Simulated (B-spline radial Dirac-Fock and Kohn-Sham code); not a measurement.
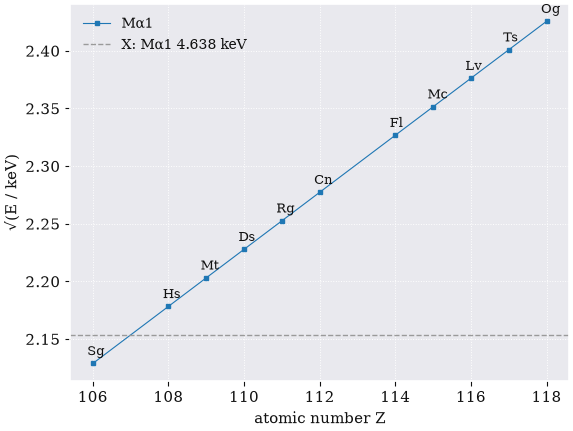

A Moseley plot: square roots of X-ray line energies of free neutral atoms against atomic number. Level of theory: Dirac–Fock ΔSCF (average of configuration, Fermi nucleus, Breit and QED terms, no correlation); calculated with a B-spline radial code.

The dashed line marks the Mα1 energy of an element X that is left out of the plot. Which element is it?

Answer. Bohrium, Z = 107: Mα1 = 4.638 keV falls between Sg (4.532 keV) and Hs (4.745 keV), and √E is nearly linear in Z.
